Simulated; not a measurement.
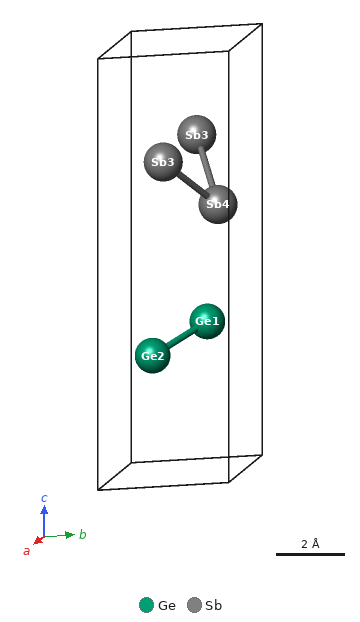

**Figure 1.** The structure as given in the input (ball-and-stick view of the cell of the calculation, with the vacuum cut short, seen slightly off an axis; atoms are numbered from 1 in the order of the input).

# Mending a single-point calculation on GeSb

System: GeSb (slab, 4 atoms in the cell).
Method of the first run: DFT, PBE, dispersion d3bj, plane waves, PAW, PAW set soft_1.

Text and figures count atoms from 1; the logs count them from 0 in places.

**Input, the first run**
```yaml
crystal:
  lattice:
    - [4.045771574, 0.0, 0.0]
    - [-2.022885787, 3.503740961, 0.0]
    - [0.0, 0.0, 19.834200009]
  atoms:
    - { symbol: Ge, position: [0.3333333333, 0.6666666667, 0.2613798898] }
    - { symbol: Ge, position: [0.6666666667, 0.3333333333, 0.2268808421] }
    - { symbol: Sb, position: [1.0, 0.5, 0.5361547229] }
    - { symbol: Sb, position: [0.6666666667, 0.8333333333, 0.4529681564] }
basis:
  ecutwfc: 420
kpoints:
  mp_grid: { grid: [0, 9, 1] }
hamiltonian:
  xc: pbe
  pseudopotentials: { kind: paw, paw: { folder: soft_1 } }
  dispersion: d3bj
scf:
  occupations: { method: gaussian, width: 0.1 }
  max_iter: 80
output:
  forces: true
  eigenvalues: true
efield:
  axis: 3
  dipole_correction: true
  ramp_width: 0.04
```

Command:
```bash
dft run input.yaml --threads 1 --pin off --max-ram 3072MiB --backend cpu --events-out ev --progress --plain --runs-dir out
```

Hardware: 1 thread of AMD EPYC 7571, 32 GiB of memory available, shared host.

**Output (the first run)**
```
Error: invalid value for `kpoints.mp_grid.grid`: each dimension must be in 1..=255
```

**What should be changed in this input?**

This input holds a deliberate fault: a mesh with a zero or a mesh and a spacing (`kpoints.mp_grid.grid`). The program refused the input: “invalid value for `kpoints.mp_grid.grid`: each dimension must be in 1..=255”

A run of the same system that converges differs from this input as follows (lines with − go, lines with + come):
```diff
-  mp_grid: { grid: [0, 9, 1] }
+  mp_grid: { grid: [9, 9, 1] }
-  max_iter: 80
```

**Output, shortened to warnings, some set-up lines, iterations and results (the second run)**
```
Basis set: ecut = 420 eV, 5539 PW (Γ), exchange–correlation on 60×60×270 points (8 copies of the dense FFT grid, shifted against one another)
Symmetry: 2 space group operations
k-points: 25 of 81 (time reversal used)
[...]
SCF iter   1: F=—  HF=-21559.191992 eV  |F-HF|=—  |Δ(HF+E_count)|=         —  Δρ=1.54e-2  dr2=8.39e-1  ethr=1.44e-3  p=-0.000 e·Å  D=-1.58e-7 V/Å  ΔV_dip=0.00 eV  …
SCF iter   2: F=—  HF=-21559.067831 eV  |F-HF|=—  |Δ(HF+E_count)|=   1.24e-1  Δρ=3.54e-3  dr2=1.30e-1  ethr=1.44e-3  p=0.027 e·Å  D=1.77e-2 V/Å  ΔV_dip=-0.35 eV  …
SCF iter   3: F=—  HF=-21559.136538 eV  |F-HF|=—  |Δ(HF+E_count)|=   6.87e-2  Δρ=4.90e-3  dr2=7.69e-1  ethr=2.25e-4  p=-0.048 e·Å  D=-3.09e-2 V/Å  ΔV_dip=0.61 eV  …
SCF iter   4: F=—  HF=-21559.040803 eV  |F-HF|=—  |Δ(HF+E_count)|=   9.57e-2  Δρ=1.03e-3  dr2=8.13e-3  ethr=2.25e-4  p=0.014 e·Å  D=8.80e-3 V/Å  ΔV_dip=-0.17 eV  …
SCF iter   5: F=—  HF=-21559.040459 eV  |F-HF|=—  |Δ(HF+E_count)|=   3.44e-4  Δρ=2.36e-4  dr2=4.80e-4  ethr=1.40e-5  p=0.006 e·Å  D=3.94e-3 V/Å  ΔV_dip=-0.08 eV  …
SCF iter   6: F=—  HF=-21559.040401 eV  |F-HF|=—  |Δ(HF+E_count)|=   5.79e-5  Δρ=7.01e-5  dr2=1.03e-5  ethr=8.27e-7  p=0.005 e·Å  D=3.48e-3 V/Å  ΔV_dip=-0.07 eV  …
SCF iter   7: F=—  HF=-21559.040425 eV  |F-HF|=—  |Δ(HF+E_count)|=   2.36e-5  Δρ=1.89e-5  dr2=2.49e-6  ethr=1.78e-8  p=0.006 e·Å  D=3.81e-3 V/Å  ΔV_dip=-0.08 eV  …
SCF iter   8: F=-21559.040425 eV  HF=-21559.040425 eV  |F-HF|=9.38e-8  |Δ(HF+E_count)|=   4.57e-7  Δρ=5.03e-6  dr2=6.62e-8  ethr=1.72e-10  p=0.006 e·Å  D=3.85e-3 V/Å  …
SCF 1 converged in 8 iterations: F = -21559.040425 eV  dr2 = 6.62e-8
SCF converged after 8 iterations
Free energy (F): -21559.040425 eV
Harris-Foulkes:  -21559.040425 eV  (|F-HF|=9.38e-8)
Internal energy: -21559.037606 eV  (E = F + TS)
E sigma→0 (E₀):  -21559.039015 eV
Entropy (-TS):   -0.002819 eV (-0.705 meV/atom)
Fermi energy:    0.643089 eV
Dipole field:    D = 0.003960 V/Å  (p = 0.006153 e·Å, saw-weighted, corrected)
Work function:   Φ+ = 4.4630 eV   Φ− = 4.5416 eV
Levels:          The Fermi level and band energies are counted from a zero that moves with the ramp; work functions are not
--- Per-component energies (eV) ---
  E_band       = -1112.399237
  E_kinetic    = 507.402882
  E_local      = -30179.352462  (includes V_loc(G=0)·N_el)
  E_nonlocal   = 1211.407076
  E_hartree    = 14473.052066
  E_xc         = -338.796970
  E_vxc        = -308.329836  (∫ρ·V_xc dr)
  E_paw        = -13109.717915  (= ΣΔE_a)
  E_vpaw       = -1289.658273  (= ΣTr[D̂ρ^β])
  E_aug_tail   = 0.000302  (compensation charges beyond the density's cutoff)
  E_efield     = 0.000012  (sawtooth field / dipole correction)
  E_vefield    = 0.035804  (∫n·V_field dr)
  E_ewald      = 5877.959232
  E_disp       = -0.991827  (pairwise vdW)
  E_smearing   = -0.002819  (= −TS)
  E_closure    = 0.000000  (closes the sum)
  Σ components = -21559.040425   (vs F -21559.040425, Δ=0.00e0)
--- Forces (eV/Å), atoms counted from 1 ---
  atom   1  Ge     0.00691272     0.00399106     0.15781658
  atom   2  Ge     0.00541830     0.00312826     0.01766890
  atom   3  Sb     0.01393597     0.00804594     0.06409217
  atom   4  Sb    -0.02626838    -0.01516605    -0.23961367
  max |Σ_I F_I| component: 3.60e-5 eV/Å
```

**The two runs side by side**

| quantity | the first run | the second run |
| --- | --- | --- |
| outcome | refused | converged |
| free energy per atom (eV) | – | −5389.7601 |
| gap on the mesh (eV) | – | 0.00 |
| work function (eV) | – | 4.46 |
| largest force (eV/Å) | – | 0.242 |
| SCF iterations | – | 8 |
| irreducible k-points | – | 25 |
| plane waves at Γ | – | 5539 |
